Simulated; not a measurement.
A series of calculations on SnH2Cl2

**1. Relaxation**

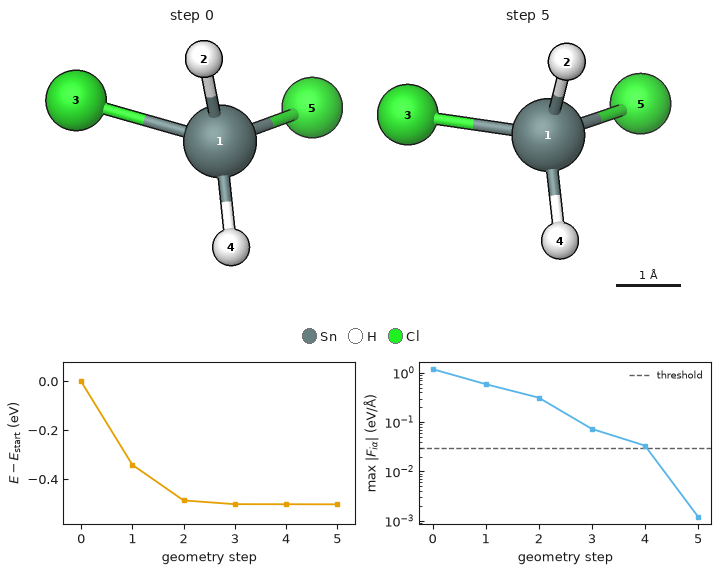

First and last geometry of a relaxation of SnH2Cl2, with the history of the run. Style: ball-and-stick. Shown at a tilt.

The run was meant to prepare an end point of a later path (reaction) calculation, from a guessed geometry; whether the relaxed structure still is that end point isn't judged here.

These are results of RKS B3LYP-D4/def2-SVP, not measurements.

The input:
```yaml
crystal:
  periodic: [false, false, false]
  atoms:
    - { symbol: Sn, position_ang: [0.059886, 0.048786, 0.2234] }
    - { symbol: H, position_ang: [0.434043, -0.080953, 1.893993] }
    - { symbol: Cl, position_ang: [2.448448, -0.019885, 0.226824] }
    - { symbol: H, position_ang: [-0.580451, 1.412012, -0.58995] }
    - { symbol: Cl, position_ang: [-0.885026, -1.90676, -0.708968] }
basis:
  gaussian: { orbitals: def2-SVP }
hamiltonian:
  xc: b3lyp
  dispersion: d4
relax:
  f_tol: 0.03
  max_steps: 50
```

Launched with:
```bash
dft run input.yaml --threads 1 --pin off --max-ram 2048MiB --backend cpu --events-out ev --progress --plain --runs-dir out
```

What do the curves and the structures tell?

It converged. Over 5 geometry steps the energy falls by 0.502 eV. The largest force component goes from 1.2 to 0.0012 eV/Å. The atom that moves furthest after the best rigid fit is H2 (0.46 Å). Largest moves by element: H 0.46 Å, Cl 0.37 Å, Sn 0.16 Å. Among the contacts that change: Sn1–Cl3 2.390 → 2.360 Å, Sn1–H2 1.717 → 1.709 Å. Bond angles that change, for instance: H2–Sn1–Cl3 77.2° → 107.7°, H2–Sn1–H4 127.2° → 118.3°, H2–Sn1–Cl5 114.1° → 107.7°.

**2. Relaxation**

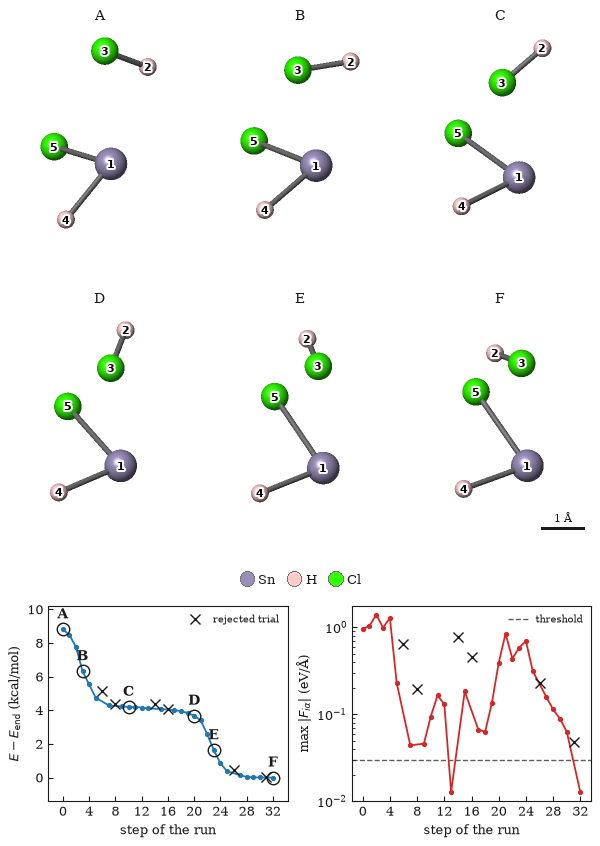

Frames of a relaxation of SnH2Cl2, marked on the history of the run. The picture is a ball-and-stick view, seen from a free direction.

The run was meant to prepare an end point of a later path (reaction) calculation, from a guessed geometry; whether the relaxed structure still is that end point isn't judged here.

The calculation used an electronic-structure code, RKS B3LYP-D4/def2-SVP.

The input:
```yaml
crystal:
  periodic: [false, false, false]
  atoms:
    - { symbol: Sn, position_ang: [-0.724471, 0.032331, 0.238395] }
    - { symbol: H, position_ang: [1.704505, -0.11579, 1.890459] }
    - { symbol: Cl, position_ang: [2.769382, 0.137994, 1.128099] }
    - { symbol: H, position_ang: [-0.942352, 1.248669, -1.066423] }
    - { symbol: Cl, position_ang: [-1.330165, -1.850004, -1.14523] }
basis:
  gaussian: { orbitals: def2-SVP }
hamiltonian:
  xc: b3lyp
  dispersion: d4
relax:
  f_tol: 0.03
  max_steps: 50
```

Launched with:
```bash
dft run input.yaml --threads 1 --pin off --max-ram 2048MiB --backend cpu --events-out ev --progress --plain --runs-dir out
```

> Describe the path.

Over 26 accepted moves (32 points after the start) the energy falls by 8.81 kcal/mol. The largest force component goes from 0.96 to 0.013 eV/Å. The line search rejected the trial steps at points 6, 8, 14, 16, 26, 31 of the run, counted from 0. The forces were under the threshold at step 13 (counted from 0), but the run went on from there. The largest move after the best rigid fit is that of H2, 1.50 Å. By element the largest moves are H 1.50 Å, Cl 1.31 Å, Sn 0.61 Å. Some distances before and after: Sn1–Cl3 3.607 → 2.999 Å, Sn1–Cl5 2.413 → 2.494 Å, H2–Cl3 1.334 → 1.323 Å. The run took 3.1 min on 1 thread of Intel(R) Xeon(R) Processor @ 2.50GHz (Skylake/Cascade Lake), with other jobs on the host, peak memory 0.16 GiB. From step 0 to 3: Cl3 moves most (0.57 Å), energy −2.49 kcal/mol. From step 3 to 10: H and Cl atoms move most (0.35 Å), energy −2.12 kcal/mol. From step 10 to 20: H2 moves most (0.53 Å), energy −0.53 kcal/mol. From step 20 to 23: H2 moves most (0.50 Å), energy −2.05 kcal/mol. From step 23 to 32: H2 moves most (0.42 Å), energy −1.62 kcal/mol.

```tsv
step	E − E(0), kcal/mol	largest force component, eV/Å	note
0	0.00	0.9564	
1	-0.33	1.0408	
2	-1.05	1.4010	
3	-2.49	0.9881	
4	-3.27	1.2869	
5	-4.06	0.2297	
6	-3.66	0.6354	rejected
7	-4.52	0.0440	
8	-4.41	0.1948	rejected
9	-4.58	0.0461	
10	-4.61	0.0940	
11	-4.62	0.1649	
12	-4.64	0.1308	
13	-4.70	0.0128	
15	-4.73	0.1833	
16	-4.71	0.4572	rejected
17	-4.80	0.0668	
18	-4.86	0.0630	
19	-4.96	0.1360	
20	-5.13	0.3928	
22	-6.24	0.4375	
23	-7.19	0.5849	
24	-7.96	0.6968	
25	-8.43	0.3148	
26	-8.36	0.2269	rejected
27	-8.67	0.1582	
29	-8.80	0.0890	
30	-8.80	0.0632	
31	-8.80	0.0485	rejected
32	-8.81	0.0127
```

Limits of the set-up: the start holds two separate molecules, 2.9 Å apart at their closest, whose relative position is a soft coordinate.

**3. Path**

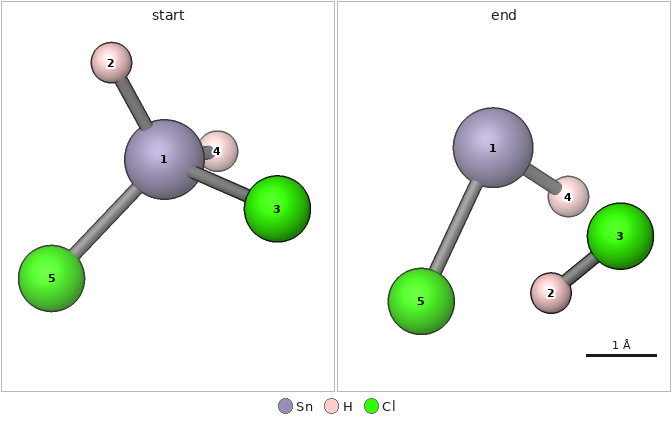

The two relaxed end points of a path for SnH2Cl2. Style: ball-and-stick. Shown at a tilt.

All numbers below come from RKS B3LYP-D4/def2-SVP.

Settings: 7 movable images; climbing image; force threshold 0.03 eV/Å; iteration limit 53.

Start:
```xyz
5

Sn    0.1930    0.0410    0.3156
H    -0.0087   -0.0680    2.0093
Cl    2.5083   -0.0275   -0.1391
H    -0.4566    1.3999   -0.4923
Cl   -0.7591   -1.8921   -0.6481
```

End:
```xyz
5

Sn   -0.8027    0.7939    0.6626
H     1.3389   -1.0395    0.4609
Cl    2.0714   -0.0289    0.8996
H    -0.3816    1.3421   -0.9932
Cl   -0.7491   -1.6144    0.0154
```

**Predict the minimum-energy path and its barrier.**

Forward barrier 171.4 kJ/mol, backward barrier 121.6 kJ/mol, with image 2 at the top; the reaction energy is +49.8 kJ/mol. A hydrogen atom shifts from one atom to another. Breaking: Sn1–H2 (1.71 → 1.79 at the top → 2.83 Å). Forming: H2–Cl3 (3.31 → 1.81 at the top → 1.32 Å). The band converged in 16 iterations, with a climbing image at the top. At the top, the vibrational analysis gives one imaginary mode (988i cm⁻¹), as a transition state must have.

Energies of the converged images:

| image | path (Å) | E (kJ/mol) |
| --- | --- | --- |
| 0 | 0.00 | 0.0 |
| 1 | 0.71 | 55.9 |
| 2 | 1.41 | 171.4 |
| 3 | 2.00 | 94.2 |
| 4 | 2.58 | 72.6 |
| 5 | 3.16 | 67.2 |
| 6 | 3.74 | 64.8 |
| 7 | 4.32 | 57.2 |
| 8 | 4.90 | 49.8 |

The geometry at the top of the path:

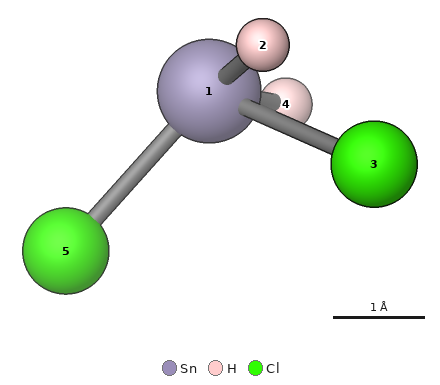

Cost: 11 min on 1 thread of Intel(R) Xeon(R) Processor @ 2.50GHz (Skylake/Cascade Lake), on a shared host, peak memory 0.17 GiB.
